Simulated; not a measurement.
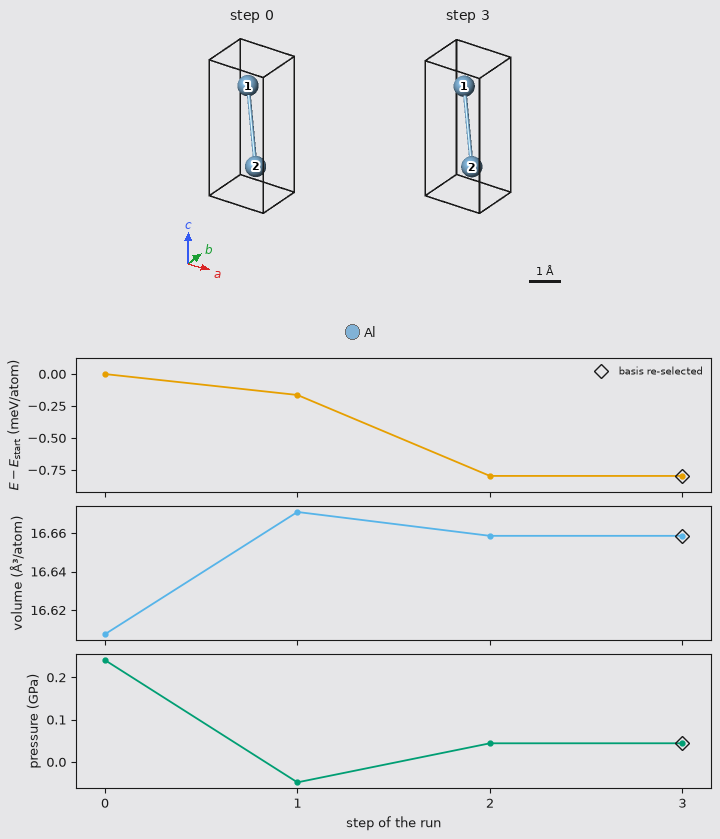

First and last geometry of a relaxation of a crystal of Al (built on the hcp type) (coarse preliminary run), with the history of the run. A ball-and-stick model of the cell of the calculation, seen slightly off an axis.

All numbers below come from an electronic-structure code, DFT PBE, scalar-relativistic, plane waves, PAW.

The input:
```yaml
crystal:
  lattice:
    - [2.8635818422, 0.0, 0.0]
    - [-1.4317909211, 2.4799346212, 0.0]
    - [0.0, 0.0, 4.6771836756]
  atoms:
    - { symbol: Al, position: [0.3333333333, 0.6666666667, 0.75] }
    - { symbol: Al, position: [0.6666666667, 0.3333333333, 0.25] }
basis:
  ecutwfc: 600
  ecutrho_ratio: 5
kpoints:
  mp_grid: { grid: [8, 8, 4] }
hamiltonian:
  xc: pbe
scf:
  occupations: { method: gaussian, width: 0.05 }
output:
  forces: true
  stress: true
  eigenvalues: true
relax:
  f_tol: 0.03
  max_steps: 60
  cell: { stress_tol: 0.3 }
```

> Read the history and describe the run.

It converged. The energy falls by 0.8 meV per atom in 2 accepted moves (3 points after the start). All forces vanish by symmetry, so only the cell relaxes. Pressure: 0.24 GPa at the start and 0.04 GPa at the end. At 1 point the geometry stayed and the basis and grid were re-selected for the new cell (energy shift of less than 0.05 meV per atom at most each time). The atoms keep their places relative to the cell (all moves are under 0.005 Å). Cell: a = b 2.864 → 2.877 Å (+0.5 %), c 4.677 → 4.647 Å (−0.6 %). Volume +0.3 %. Among the contacts that change: Al1–Al1 2.864 → 2.877 Å, Al1–Al2 2.864 → 2.856 Å. The space group stays P6_3/mmc (No. 194). The run took roughly 6 core-seconds on a shared host.
